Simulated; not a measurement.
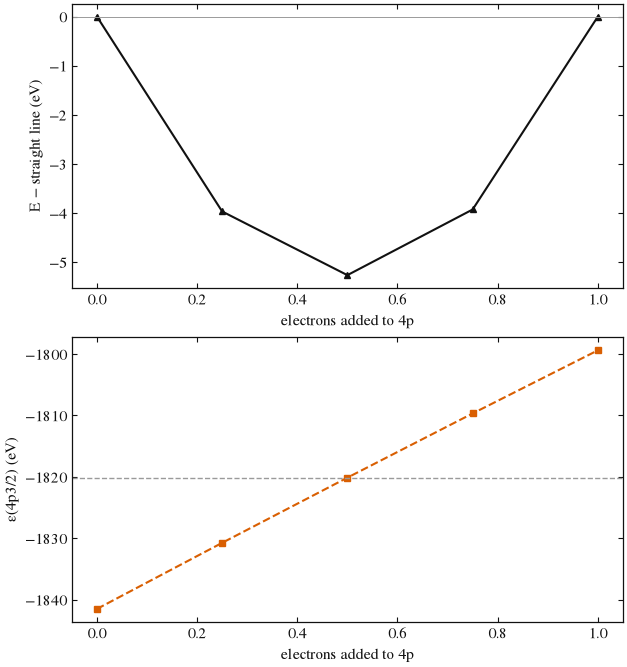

Computed with the in-house radial solver: Dirac Kohn-Sham, PBE, spin-unpolarised, spherical densities, point nucleus. The occupation of the 4p shell is varied from Mt⁺ ([Ar] 3d10 4s2 4p5 4d10 4f14 5s2 5p6 5d10 5f14 6s2 6p6 6d7 7s2 (4p1/2: 2, 4p3/2: 3, 6d3/2: 4, 6d5/2: 3)) to Mt ([Rn] 5f14 6d7 7s2 (6d3/2: 4, 6d5/2: 3)), with spherical fractional occupations. The plot shows the total energy less the straight line between the end points, and the eigenvalue of 4p3/2 (the dashed line is minus the energy to take the whole electron out).

**What does the shape say about the method?**

The curve is convex (below the straight line), with the largest deviation among the points computed, −5.27 eV, at 0.5. The end points differ by 1820 eV, the energy to take the electron out. The eigenvalue, which is the slope of the energy (Janak's theorem), moves from −1842 eV at 0 to −1799 eV at 1; for a straight line it would stay constant, and a parabola would sag by an eighth of this change, scaled to a whole electron, 5.26 eV. Convexity is the mark of the delocalisation error, which puts fractional charges too low; for p, d and f shells the spherical spreading of the fraction adds to it. The shell lies under occupied ones, so the straight line is a guide here rather than an exact condition.

Time and hardware: 5 timed runs behind this took 0.21 to 0.22 s of wall time each (median 0.22 s), on one thread (processor not recorded).
